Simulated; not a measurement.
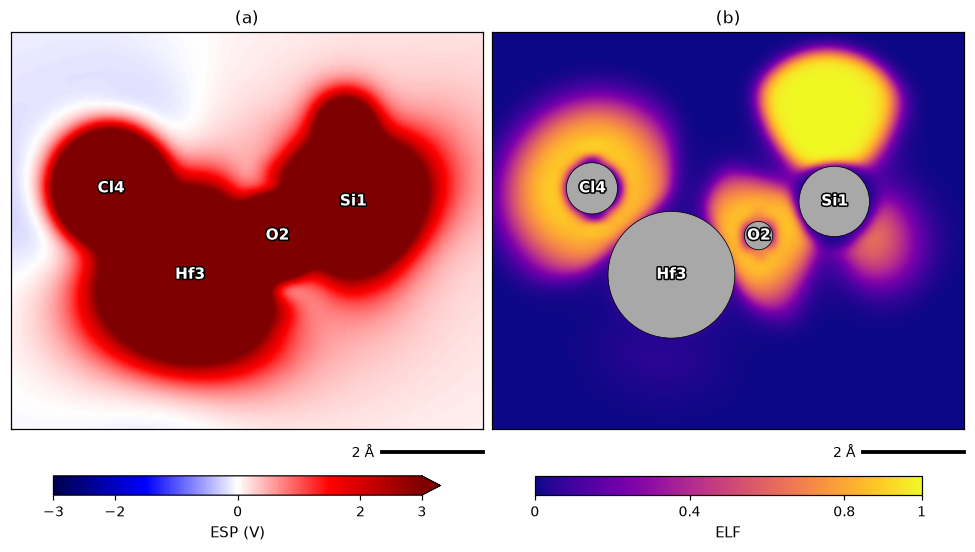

Figure 1: Cl$_{3}$H$_{3}$HfOSi. (a) electrostatic potential; (b) ELF on the plane of atoms O2, Hf3 and Cl4. Grey discs cover the atomic cores in the ELF map.

Geometry: PBE0-D4/def2-TZVP; core potentials replace the inner electrons of Hf.

Computed with RKS PBE0-D4/def2-TZVPP.

Input file:

```
crystal:
  periodic: [false, false, false]
  atoms:
    - {symbol: Si, position_ang: [-1.191686, -0.662898, -1.246859]}
    - {symbol: O, position_ang: [-0.127291, -0.068764, -0.133743]}
    - {symbol: Hf, position_ang: [1.097709, 0.611098, 1.148427]}
    - {symbol: Cl, position_ang: [2.169514, -1.192229, 2.172752]}
    - {symbol: Cl, position_ang: [2.647551, 1.963280, 0.044070]}
    - {symbol: Cl, position_ang: [-0.096151, 1.854414, 2.722870]}
    - {symbol: H, position_ang: [-2.571646, -0.470070, -0.739105]}
    - {symbol: H, position_ang: [-0.918342, -2.106780, -1.446344]}
    - {symbol: H, position_ang: [-1.009669, 0.071948, -2.522067]}
basis:
  gaussian: {orbitals: def2-TZVPP}
hamiltonian: {xc: pbe0, dispersion: d4}
output: {orbitals: {seedname: orbitals}}
```

Run with:

```sh
dft run in.yaml --threads 2 --pin off --events-out ev --progress --plain --max-ram 32768MiB --backend cuda --devices 0, --max-vram 18GiB
```

Q: Describe what can be read from this map.

A:
- Atoms in the plane: Si, O, Hf and Cl.
- Si–O (1.65 Å): the ELF peaks at about 0.85 between the atoms, as expected for a polar covalent bond.
- Hf–O (1.90 Å): the ELF peaks at about 0.85 in the valence shell of O, 0.5 Å from its nucleus, and drops to about 0.25 between the two atoms.
- Hf–Cl (2.33 Å): the ELF peaks at about 0.85 in the valence shell of Cl, 0.8 Å from its nucleus, and is about 0.35 at the midpoint.
- The potential has no marked negative region in this plane.

Time and hardware: the PBE0-D4/def2-TZVPP single point behind this (9 atoms in its input) needed 6 s (wall time) on one NVIDIA H100 GPU, with 2 threads of AMD EPYC 7R13. The host and GPU were shared, so the time is rough. The program was a development build.
